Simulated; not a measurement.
## Electronic structure of GaGeH3N (doublet) in real space

Input

```
crystal:
  periodic: [false, false, false]
  atoms:
    - {symbol: Ga, position_ang: [-0.405371, 2.102880, -1.469385]}
    - {symbol: Ge, position_ang: [-0.566962, 2.654091, 1.459179]}
    - {symbol: "N", position_ang: [-1.288154, 1.155492, 0.232415]}
    - {symbol: H, position_ang: [-0.925884, 0.233999, 0.473815]}
    - {symbol: H, position_ang: [-2.305331, 1.092393, 0.235915]}
    - {symbol: H, position_ang: [0.081847, 3.301833, 0.015851]}
basis:
  gaussian: {orbitals: def2-TZVPD}
magnetization: {spin_polarized: true, initial_magnetization: 1}
output: {forces: true, orbitals: {seedname: orbitals}}
hamiltonian: {xc: pbe0}
```

Command:

```sh
dft run input.yaml --threads 1 --pin off --max-ram 2610MiB --events-out events.jsonl --progress --plain --runs-dir runs
```

Geometry: B3LYP/6-31G*.

These are results of isolated molecule in a Gaussian basis; Kohn-Sham density functional theory, functional PBE0, not measurements.

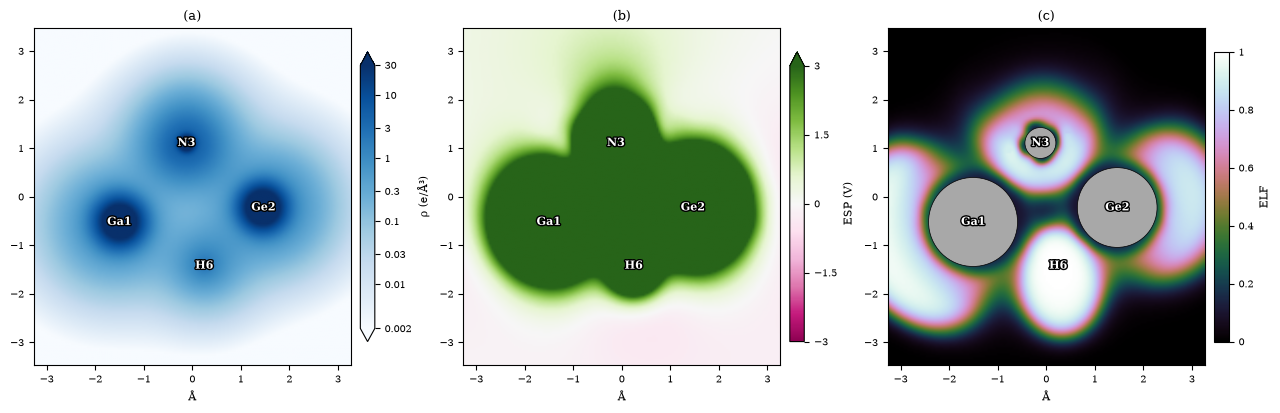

Figure 1. (a) electron density; (b) molecular electrostatic potential; (c) electron localisation function on the plane of atoms N3, Ge2 and H6. Grey discs cover the atomic cores in the ELF map.

Q: Describe what can be read from this map.

A: The plane passes through Ga, Ge, N and H nuclei. Ga1···H6 (1.97 Å): the density falls to about 0.34 e/Å³ on the way; the ELF climbs to about 1 towards the hydrogen. Ge–N (2.07 Å): ρ is about 0.61 e/Å³ halfway; the ELF peaks at about 0.90 in the valence shell of N, 0.6 Å from its nucleus, and is about 0.50 at the midpoint. Ga–N (2.14 Å): ρ at the midpoint is about 0.49 e/Å³; the ELF peaks at about 0.90 in the valence shell of N, 0.6 Å from its nucleus, and is about 0.35 at the midpoint. Ge–H (1.71 Å): ρ is about 0.69 e/Å³ halfway; the ELF climbs to about 1 towards the hydrogen. In this plane, outside the dense part of the molecule, the potential is most negative (−0.4 V) near H6.

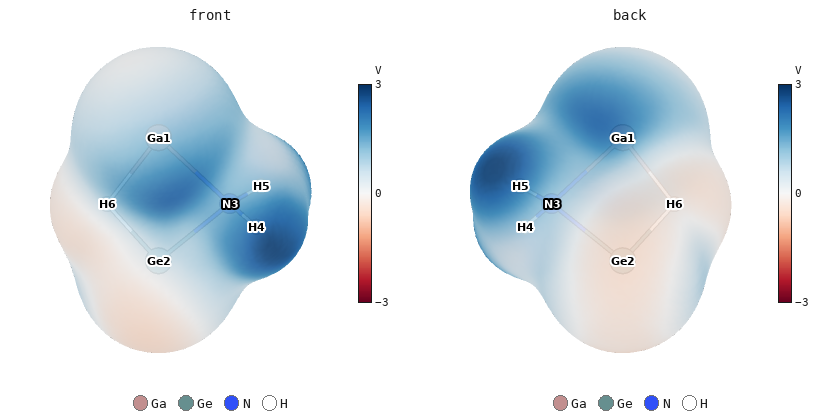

Figure 2. The molecular electrostatic potential painted on the density surface at 0.004 e/bohr³, seen from the front and from behind; red is negative and blue positive.

Q: Describe the electrostatic potential map.

A: The most negative region (about −0.5 V) lies over Ge2, the most positive (about +2.8 V) over H4 and H5.

Q: How polar is the molecule by this calculation?

A: Its dipole moment is 2.45 D.

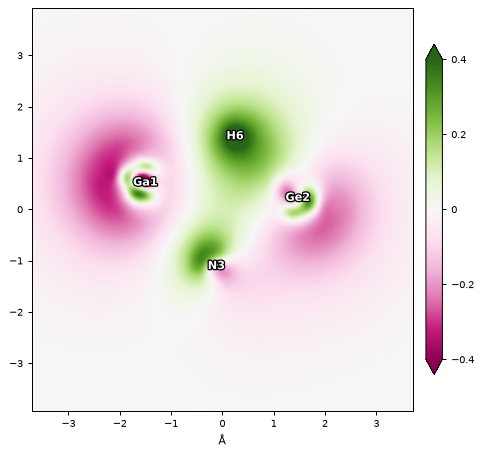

Figure 3. The HOMO−1 (α) on the plane of atoms Ga1, H6 and Ge2 (values in Å⁻³ᐟ²; the overall sign is arbitrary).

Q: Describe this orbital and give its energy.

A: By Hirshfeld shares it lies mainly on Ga1 (about 55 %), Ge2 (about 25 %) and H6 (about 10 %). Its energy is −6.66 eV.

Run time: the run behind this (6 atoms in its input) took 9.9 s on one thread of Intel Xeon 6975P-C (Granite Rapids). The host was shared with other jobs. The program was a development build.
